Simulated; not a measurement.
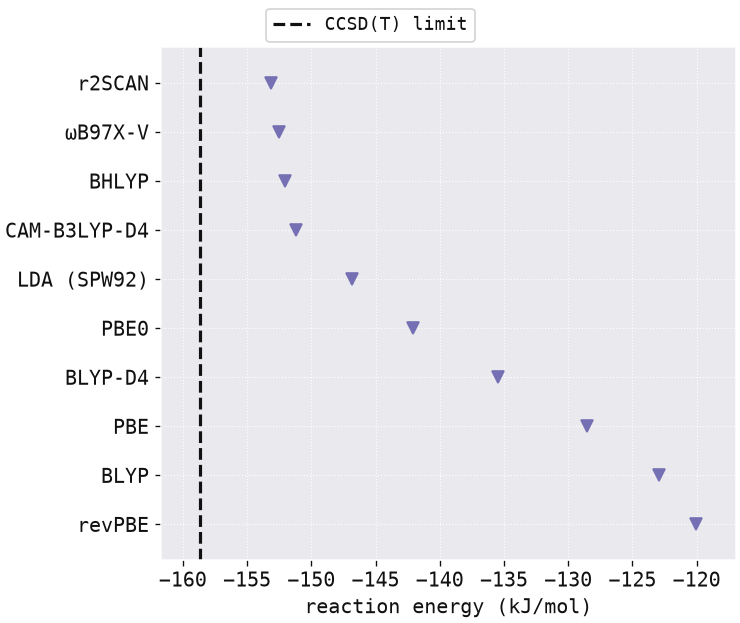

Electronic reaction energy of CH₇AlOSi ([CH3][Al]([OH])[SiH3]) + GaH₃Se ([GaH2][SeH]) → CH₆AlGaOSe ([CH3][Al]([OH])[Se][GaH2]) + SiH₄ ([SiH4]) (SMILES in brackets) at several levels (functionals in def2-TZVPP unless a basis is named), isolated molecules at PBE0-D4 triple-zeta geometries, minima by their frequencies, no zero-point or thermal terms. The line is frozen-core CCSD(T) at the basis limit (MP2 extrapolated from triple and quadruple zeta, plus CCSD(T) less MP2 in a smaller set). No dispersion term is added to r2SCAN, BHLYP, PBE0, PBE, BLYP and revPBE.

> What do zero-point energy and temperature add?

Zero-point change 4.3 kJ/mol; at 298.15 K and 1 bar the CCSD(T) limit plus thermal terms gives an enthalpy of reaction of −155.0 and a free energy of −138.4 kJ/mol (harmonic PBE0-D4 modes, ideal gas).

> Give the values.

| level | kJ/mol | less CCSD(T) limit |
| --- | --- | --- |
| r2SCAN | −153.1 | 5.5 |
| ωB97X-V | −152.5 | 6.1 |
| BHLYP | −152.0 | 6.6 |
| CAM-B3LYP-D4 | −151.2 | 7.4 |
| LDA (SPW92) | −146.8 | 11.8 |
| PBE0 | −142.1 | 16.5 |
| BLYP-D4 | −135.5 | 23.2 |
| PBE | −128.6 | 30.1 |
| BLYP | −123.0 | 35.7 |
| revPBE | −120.0 | 38.6 |
| CCSD(T) limit | −158.6 | 0.0 |

Note: no scalar relativity up to krypton; outer-core shells are correlated without core-valence functions, which makes the correlated values less sure; one conformer of each flexible molecule.
